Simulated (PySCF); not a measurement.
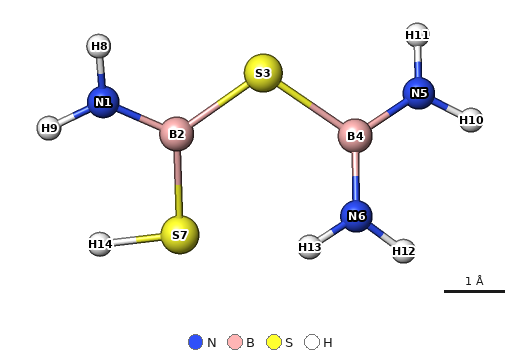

Figure 1. The input geometry (ball-and-stick view, seen on its broad side; atoms are numbered from 1 in the order of the input). Bond lengths as drawn: B–N 1.37 to 1.39 Å, B–S 1.81 to 1.91 Å, H–N 0.99 to 1.03 Å and H–S 1.35 Å.

## Run report: B$_{2}$N$_{3}$H$_{7}$S$_{2}$, geometry relaxation

The run: geometry relaxation of B$_{2}$N$_{3}$H$_{7}$S$_{2}$. Method and program: PBE0-D3(BJ)/def2-SVP geometry optimisation, gas phase (PySCF 2.14.0).

### Input
```
{"job": {"xc": "PBE0", "basis": "def2-SVP", "d3": "d3bj", "grid": 2, "kind": "geom", "shake": 0.01}, "charge": 0, "multiplicity": 1}
N     -2.715499    -0.004662     0.799763
B     -1.369462    -0.115227     0.580918
S     -0.713654     0.557104    -0.961221
B      1.177773     0.314994    -0.924699
N      1.752190     0.033005    -2.160304
N      1.880848     0.467832     0.251041
S     -0.366394    -0.994622     1.851261
H     -3.311045     0.490895     0.122517
H     -3.240985    -0.328480     1.610263
H      2.745297    -0.051311    -2.259944
H      1.229121    -0.032608    -2.998055
H      2.879479     0.293747     0.298442
H      1.455744     0.649175     1.147209
H     -1.409890    -1.294449     2.657218
```

The first line tells a small driver script what to run in PySCF; the rest is the geometry in Å.

Run on 1 CPU thread, shared host.

Command:
```bash
OMP_NUM_THREADS=1 python <driver script> task.json out
```

### The program's output
```
step   0  E = -1013.84382038  max force = 0.048120
step   1  E = -1013.84808800  max force = 0.008000
step   2  E = -1013.84832023  max force = 0.001735
step   3  E = -1013.84832510  max force = 0.001066
step   4  E = -1013.84837481  max force = 0.000460
step   5  E = -1013.84838384  max force = 0.000318
optimisation converged
```

### Trajectory as extended XYZ (Å, eV, eV/Å), 6 frames, from step=0 to step=5
```
14
Properties=species:S:1:pos:R:3:forces:R:3 step=0 energy=-27588.09556
N    -2.7155   -0.0047    0.7998   -2.4744   0.6424  -0.2063
B    -1.3695   -0.1152    0.5809    1.2331  -0.4581   0.2855
S    -0.7137    0.5571   -0.9612    0.7499   0.0563  -0.2101
B     1.1778    0.3150   -0.9247   -1.7192   0.1223  -0.2900
N     1.7522    0.0330   -2.1603    0.5096   0.0175   0.3234
N     1.8808    0.4678    0.2510    0.9501   0.0493   0.8705
S    -0.3664   -0.9946    1.8513    0.2214  -0.0663  -0.0603
H    -3.3110    0.4909    0.1225    0.3812  -0.3557   0.4556
H    -3.2410   -0.3285    1.6103    0.3680   0.0648  -0.2815
H     2.7453   -0.0513   -2.2599    0.4139  -0.0253  -0.2318
H     1.2291   -0.0326   -2.9981   -0.4663  -0.1396  -0.7986
H     2.8795    0.2938    0.2984   -0.1579   0.0172   0.0820
H     1.4557    0.6492    1.1472   -0.0569   0.0351   0.0469
H    -1.4099   -1.2945    2.6572    0.0477   0.0402   0.0146
14
Properties=species:S:1:pos:R:3:forces:R:3 step=1 energy=-27588.21169
N    -2.7235   -0.0198    0.7337    0.2761  -0.0976   0.1324
B    -1.3398   -0.1579    0.5481    0.0388   0.0506  -0.1108
S    -0.6295    0.6085   -0.9510   -0.3736   0.0184   0.0319
B     1.2015    0.3981   -0.8841    0.4114  -0.0444   0.0143
N     1.8241    0.1321   -2.1230   -0.0438   0.0120  -0.1045
N     1.9283    0.5593    0.3122   -0.1320   0.0438   0.0021
S    -0.3045   -1.1020    1.7285   -0.0204   0.0058   0.0640
H    -3.2939    0.4954    0.0852   -0.1765   0.1459  -0.1558
H    -3.2220   -0.4079    1.5185   -0.1007  -0.0486   0.0533
H     2.8250    0.1033   -2.2572   -0.0040   0.0223   0.0171
H     1.2887   -0.0030   -2.9688    0.0290  -0.0305   0.0394
H     2.9156    0.3655    0.3854    0.0699  -0.0265   0.0173
H     1.4804    0.7640    1.1942    0.0259  -0.0206  -0.0089
H    -1.3031   -1.3785    2.5974   -0.0001  -0.0305   0.0082
14
Properties=species:S:1:pos:R:3:forces:R:3 step=2 energy=-27588.21801
N    -2.7308   -0.0207    0.7333    0.0022   0.0080   0.0471
B    -1.3450   -0.1582    0.5625    0.0124   0.0245  -0.0892
S    -0.6362    0.6005   -0.9401    0.0099  -0.0187   0.0329
B     1.2154    0.3974   -0.8875    0.0770  -0.0209  -0.0151
N     1.8279    0.1397   -2.1340   -0.0456   0.0348   0.0284
N     1.9481    0.5609    0.3046   -0.0648   0.0041  -0.0181
S    -0.3220   -1.0937    1.7635    0.0002   0.0162  -0.0034
H    -3.2992    0.4986    0.0762    0.0152  -0.0206   0.0261
H    -3.2441   -0.4146    1.5089   -0.0210   0.0017  -0.0213
H     2.8289    0.1321   -2.2695    0.0017   0.0016  -0.0155
H     1.2908   -0.0149   -2.9743    0.0082  -0.0165   0.0108
H     2.9378    0.3680    0.3708   -0.0043  -0.0128   0.0099
H     1.5063    0.7550    1.1914   -0.0014  -0.0049   0.0117
H    -1.3308   -1.3928    2.6134    0.0103   0.0035  -0.0043
14
Properties=species:S:1:pos:R:3:forces:R:3 step=3 energy=-27588.21814
N    -2.7296   -0.0241    0.7393   -0.0420   0.0548  -0.0445
B    -1.3450   -0.1491    0.5487    0.0120  -0.0010   0.0088
S    -0.6407    0.5983   -0.9587    0.0321  -0.0138  -0.0038
B     1.2142    0.3935   -0.8937   -0.0142  -0.0067   0.0060
N     1.8364    0.1511   -2.1378   -0.0229   0.0335   0.0312
N     1.9285    0.5395    0.3109    0.0201   0.0226  -0.0487
S    -0.3034   -1.0574    1.7549   -0.0089  -0.0516   0.0359
H    -3.3113    0.4859    0.0851    0.0348  -0.0455   0.0473
H    -3.2334   -0.4210    1.5202    0.0176   0.0112  -0.0333
H     2.8380    0.1497   -2.2691    0.0014  -0.0043  -0.0009
H     1.3056   -0.0051   -2.9812   -0.0085  -0.0085  -0.0088
H     2.9160    0.3384    0.3910   -0.0187  -0.0105   0.0023
H     1.4735    0.7186    1.1942    0.0035   0.0137   0.0097
H    -1.3015   -1.3610    2.6154   -0.0062   0.0060  -0.0012
14
Properties=species:S:1:pos:R:3:forces:R:3 step=4 energy=-27588.21949
N    -2.7269   -0.0214    0.7352   -0.0042   0.0144   0.0098
B    -1.3421   -0.1568    0.5536    0.0015   0.0089  -0.0045
S    -0.6354    0.5929   -0.9515    0.0076  -0.0103   0.0121
B     1.2178    0.3949   -0.8894   -0.0199  -0.0089  -0.0065
N     1.8305    0.1497   -2.1368    0.0180   0.0237   0.0038
N     1.9376    0.5501    0.3103    0.0054   0.0119  -0.0150
S    -0.3130   -1.0774    1.7620    0.0006  -0.0137   0.0006
H    -3.3001    0.4930    0.0793    0.0013  -0.0074   0.0009
H    -3.2387   -0.4169    1.5108    0.0009  -0.0043  -0.0076
H     2.8307    0.1504   -2.2785    0.0025  -0.0030   0.0040
H     1.2923   -0.0129   -2.9745   -0.0071  -0.0082  -0.0014
H     2.9254    0.3506    0.3865   -0.0045  -0.0095   0.0047
H     1.4871    0.7340    1.1951   -0.0013   0.0021  -0.0006
H    -1.3180   -1.3729    2.6171   -0.0008   0.0043  -0.0004
14
Properties=species:S:1:pos:R:3:forces:R:3 step=5 energy=-27588.21974
N    -2.7253   -0.0170    0.7406    0.0042   0.0128   0.0079
B    -1.3421   -0.1599    0.5532    0.0019  -0.0034   0.0043
S    -0.6371    0.5890   -0.9528    0.0027  -0.0067  -0.0154
B     1.2161    0.3951   -0.8927   -0.0005  -0.0057   0.0100
N     1.8349    0.1499   -2.1370   -0.0107   0.0163  -0.0148
N     1.9332    0.5556    0.3075    0.0083   0.0120   0.0133
S    -0.3150   -1.0926    1.7546    0.0030   0.0016  -0.0031
H    -3.2983    0.5013    0.0878   -0.0031   0.0012  -0.0063
H    -3.2373   -0.4148    1.5147   -0.0006  -0.0083  -0.0014
H     2.8358    0.1533   -2.2743   -0.0030  -0.0027   0.0051
H     1.3005   -0.0207   -2.9756    0.0000  -0.0063   0.0000
H     2.9202    0.3541    0.3883   -0.0007  -0.0070   0.0017
H     1.4801    0.7425    1.1904   -0.0011  -0.0035  -0.0008
H    -1.3187   -1.3785    2.6144   -0.0003  -0.0004  -0.0004
```

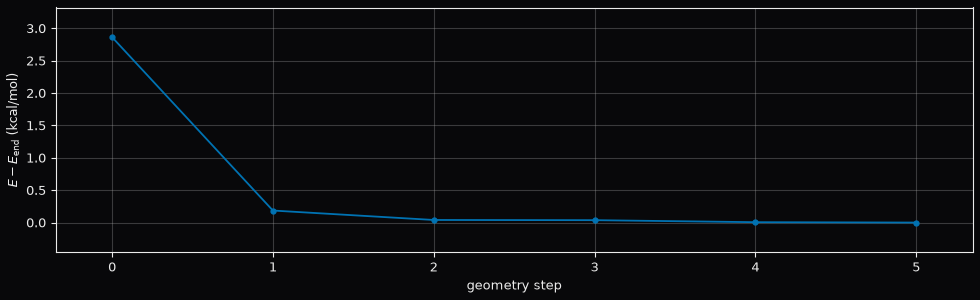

Figure 2. Progress of the relaxation, step by step (steps are counted from 0).

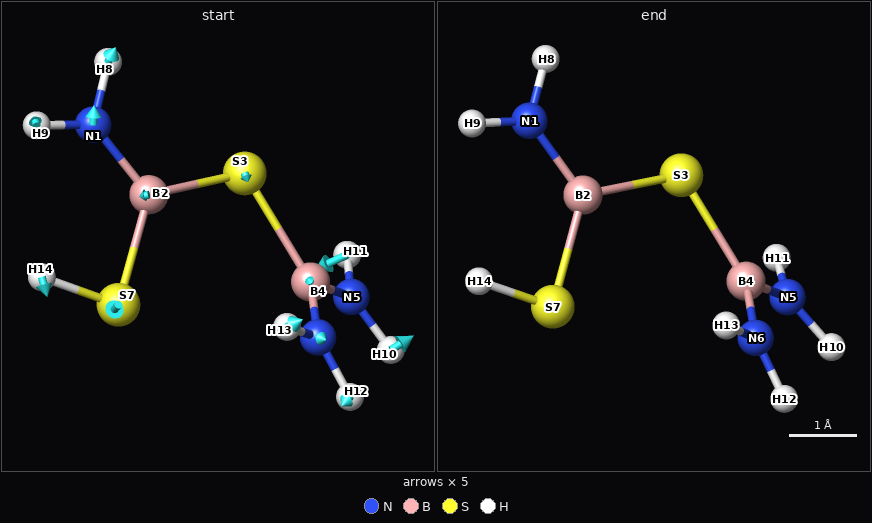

Figure 3. Before (left) and after (right) the relaxation, at one scale (ball-and-stick view, seen at a tilt). The teal arrows give the displacements, magnified 5 times. The atom that moves furthest after the best rigid fit is H11 (0.12 Å). By element the largest moves are H 0.12 Å, S 0.09 Å, N 0.06 Å, B 0.03 Å. Distances before and after: S3–B4 1.907 → 1.864 Å, N1–B2 1.368 → 1.403 Å, B4–N6 1.378 → 1.407 Å, B4–N5 1.391 → 1.411 Å. Among the angles that change: N1–B2–S7 117.6° → 121.1°, B2–N1–H9 127.5° → 124.2°, B4–N5–H10 121.0° → 123.6°. The energy falls by 2.86 kcal/mol in 5 geometry steps. The largest force component goes from 2.5 to 0.016 eV/Å. (Atoms are counted from 1 in the order of the input.)

### Results in brief

| quantity | value |
| --- | --- |
| outcome | converged |
| total energy | −1013.848384 hartree |
| dipole moment | 0.70 D |
| point group | C1 |
| wall time | 74 s |
| peak memory | 0.81 GiB |

Hardware: one thread of Arm Neoverse V1. The machine was shared with other jobs.
